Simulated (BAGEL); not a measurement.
**HF/STO-3G (density fitting with qzvpp-jkfit) run of SiH3F (SMILES F[SiH3])**

What is the electronic atomisation energy of SiH3F at HF/STO-3G (density fitting with qzvpp-jkfit)? 

Program for the calculation: BAGEL 1.2.2.

18 further runs of the same task are left out: 1 that didn't finish, 17 set aside as unsound or not needed.

## 1. The system as given

SiH3F: 5 atoms, total charge 0, spin state singlet. As SMILES, `F[SiH3]`. The coordinates come from a PBE0-D4/def2-TZVP relaxation.

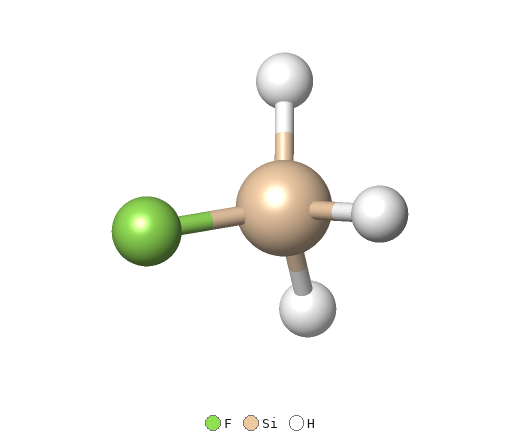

Viewed from a chosen angle; fluorine green, silicon light orange, hydrogen white.

## 2. The energy at HF/STO-3G (density fitting with qzvpp-jkfit)

calc.json

```json
{ "bagel": [

{
  "title": "molecule",
  "basis": "sto-3g",
  "df_basis": "qzvpp-jkfit",
  "angstrom": true,
  "geometry": [
    { "atom": "F", "xyz": [      -1.274600,       0.162800,       0.858000 ] },
    { "atom": "Si", "xyz": [       0.043300,      -0.019300,      -0.030700 ] },
    { "atom": "H", "xyz": [      -0.367800,      -0.192600,      -1.443700 ] },
    { "atom": "H", "xyz": [       0.768600,      -1.217900,       0.451600 ] },
    { "atom": "H", "xyz": [       0.880500,       1.193400,       0.123400 ] }
  ]
},

{ "title": "hf" },

{ "title": "print", "file": "orbitals.molden", "orbitals": true }

]}
```

Run with:

```sh
BAGEL_NUM_THREADS=1 BAGEL calc.json > calc.out
```

Standard output:

```text
* using 1 threads per process

  ===============================================================
  ===============================================================

  *** Geometry ***

  { "atom" : "F", "xyz" : [     -2.408645,      0.307647,      1.621385 ] },
  { "atom" : "Si", "xyz" : [      0.081825,     -0.036472,     -0.058015 ] },
  { "atom" : "H", "xyz" : [     -0.695041,     -0.363961,     -2.728198 ] },
  { "atom" : "H", "xyz" : [      1.452444,     -2.301497,      0.853400 ] },
  { "atom" : "H", "xyz" : [      1.663904,      2.255199,      0.233192 ] },

  Number of auxiliary basis functions:      259

  Since a DF basis is specified, we compute 2- and 3-index integrals:
    o Being stored without compression. Storage requirement is 0.001 GB

  Number of basis functions:       17
  Number of electrons      :       26

    * METHOD: MOLECULE                             0.04

  *** RHF ***

  === Nuclear Repulsion ===
    63.0428072243

      * DIIS with orbital gradients will be used.

  === RHF iteration (sto-3g) ===
      0       -385.33842055          0.01885399           0.00
      1       -385.38392014          0.00323537           0.00
      2       -385.38558349          0.00104444           0.00
      3       -385.38582290          0.00013557           0.00
      4       -385.38582688          0.00001638           0.00
      5       -385.38582692          0.00000133           0.00
      6       -385.38582692          0.00000013           0.00
      7       -385.38582692          0.00000001           0.00
    * SCF iteration converged.

    * Permanent dipole moment:
           (   -0.337392,     0.046562,     0.227444) a.u.

    * METHOD: HF                                   0.06

    * METHOD: PRINT                                0.00

  ===============================================================
```

It took 0.24 s on 1 thread of Arm Neoverse V1, shared host.

## 3. The F atom, same level

hf.json

```json
{ "bagel" : [

{
  "title" : "molecule",
  "basis" : "sto-3g",
  "df_basis" : "qzvpp-jkfit",
  "angstrom" : true,
  "geometry" : [
    { "atom" : "F", "xyz" : [    0.000000,    0.000000,    0.000000 ] }
  ]
},
{
  "title" : "uhf",
  "nopen" : 1
},
{
  "title" : "print",
  "file" : "orbitals.molden",
  "orbitals" : true
}

]}
```

Run the same way, it converges to -97.98659 Eh (log not shown).

## 4. The H atom

input.json

```json
{ "bagel" : [

{
  "title" : "molecule",
  "basis" : "sto-3g",
  "df_basis" : "qzvpp-jkfit",
  "angstrom" : true,
  "geometry" : [
    { "atom" : "H", "xyz" : [    0.000000,    0.000000,    0.000000 ] }
  ]
},
{ "title" : "uhf", "nopen" : 1 },
{ "title" : "print", "file" : "orbitals.molden", "orbitals" : true }

]}
```

Run the same way, it converges to -0.46658 Eh (log not shown).

## 5. The Si atom, same level

job.json

```json
{ "bagel": [

{
  "title": "molecule",
  "basis": "sto-3g",
  "df_basis": "qzvpp-jkfit",
  "angstrom": true,
  "geometry": [
    { "atom": "Si", "xyz": [    0.000000,    0.000000,    0.000000 ] }
  ]
},
{
  "title": "uhf",
  "nopen": 2
},
{
  "title": "print",
  "file": "orbitals.molden",
  "orbitals": true
}

]}
```

Run the same way, it converges to -285.46647 Eh (log not shown).

## 6. Results

Level: HF/STO-3G (density fitting with qzvpp-jkfit).

```
                     quantity          value
       molecule: total energy  -385.38583 Eh
      molecule: dipole moment         1.04 D
        molecule: HOMO energy      -10.43 eV
        molecule: LUMO energy       13.48 eV
      molecule: HOMO–LUMO gap       23.91 eV
         F atom: total energy   -97.98659 Eh
        F atom: dipole moment         0.00 D
                 F atom: ⟨S²⟩          0.750
         H atom: total energy    -0.46658 Eh
        H atom: dipole moment         0.00 D
                 H atom: ⟨S²⟩          0.750
        Si atom: total energy  -285.46647 Eh
       Si atom: dipole moment         0.00 D
                Si atom: ⟨S²⟩          2.000
electronic atomisation energy      14.504 eV
```

**Reading.** Taking the molecule apart into free atoms costs 14.50 eV (1399 kJ/mol), before zero-point energy and without spin-orbit coupling. Hartree–Fock lacks the correlation of the bonding pairs, which as a rule makes this value much too low; in minimal bases other errors can mask that. In a minimal basis such a difference can be off by several eV, whatever the method.
